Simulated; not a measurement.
Atomic bohrium (Bh) in the configuration [Rn] 5f14 6d5 7s2 (high spin). It is put inside a hard spherical wall of varying radius. Theory: scalar-relativistic Kohn-Sham, PBEsol, spin-polarised, spherical densities, finite nucleus (computed with the in-house radial solver). Wanted, and plotted below: the pressure on the wall (left axis) and the energy above the free species (right axis).

The pressure grows from 0.00030 GPa at 12 bohr through 3.3 GPa at 6 bohr to 32000 GPa at 2 bohr, and the energy above the free species from 0.000372 eV through 1.02 eV to 619.8 eV. The pressure is −dE/dV with V = 4πR³/3.

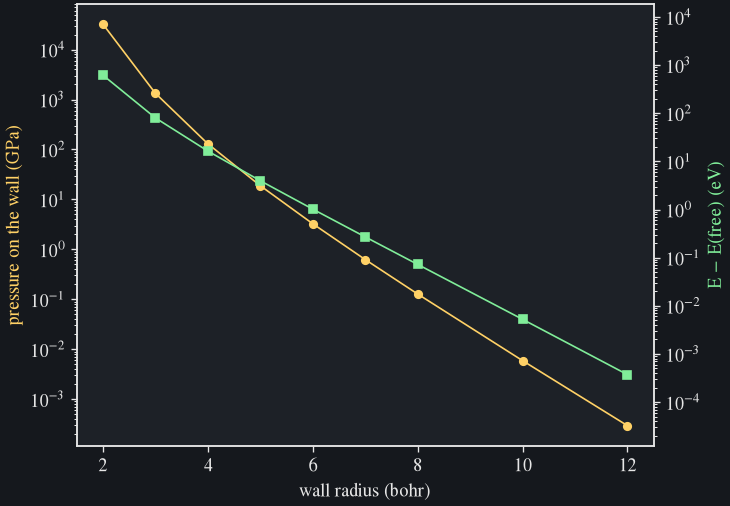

Time and hardware: 11 timed runs behind this took 0.43 to 0.51 s of wall time each (median 0.47 s), on one thread (processor not recorded).
